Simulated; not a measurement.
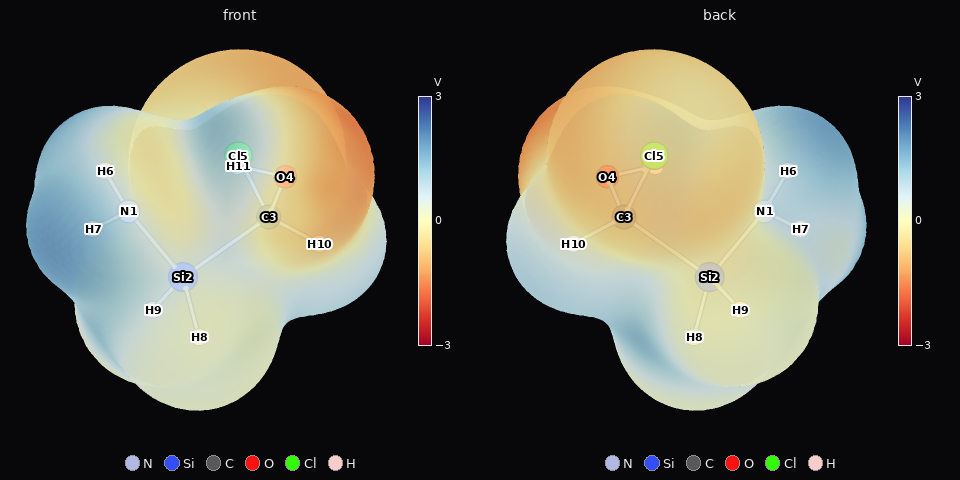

Figure 1: CH6ClNOSi (SMILES N[SiH2]C(O)Cl). The molecular electrostatic potential painted on the density surface at 0.002 e/bohr³, seen from the front and from behind; the colour scale runs from red (negative) to blue (positive).

Computed with RKS PBE0/def2-SVP.

Input

```
crystal:
  periodic: [false, false, false]
  atoms:
    - { symbol: "N", position_ang: [-1.5116, -0.0211, -0.7677] }
    - { symbol: Si, position_ang: [0.1443, 0.085, -0.8708] }
    - { symbol: C, position_ang: [0.9522, 0.0788, 0.8022] }
    - { symbol: O, position_ang: [0.5409, -0.8211, 1.7872] }
    - { symbol: Cl, position_ang: [0.842, 1.6995, 1.513] }
    - { symbol: H, position_ang: [-1.9379, 0.0678, -1.7251] }
    - { symbol: H, position_ang: [-1.8069, -0.8773, -0.3942] }
    - { symbol: H, position_ang: [0.5451, -1.1009, -1.6575] }
    - { symbol: H, position_ang: [0.4926, 1.2913, -1.6461] }
    - { symbol: H, position_ang: [2.0542, -0.13, 0.722] }
    - { symbol: H, position_ang: [-0.2496, -0.3289, 2.2577] }
basis:
  gaussian: { orbitals: def2-SVP }
hamiltonian:
  xc: pbe0
relax:
  f_tol: 0.015
  max_steps: 40
output:
  orbitals: {}
```

Run with:

```sh
dft run input.yaml --threads 2 --pin off --max-ram 3072MiB --backend cpu --events-out ev --progress --plain --runs-dir out
```

The fields are those of the relaxed geometry.

Where is the surface potential most negative and most positive?

The most negative region (about −1.5 V, or −35 kcal/mol for a unit charge) lies over O4, the most positive (about +2.0 V, or +46 kcal/mol for a unit charge) over H7. O4 is a likely acceptor of a hydrogen bond.

Timing: the PBE0/def2-SVP relaxation behind this (11 atoms in its input) took 69 s on 2 threads of Arm Neoverse V1, with a peak memory of 0.24 GiB. The host was shared, so the time is rough. The program was a development build.
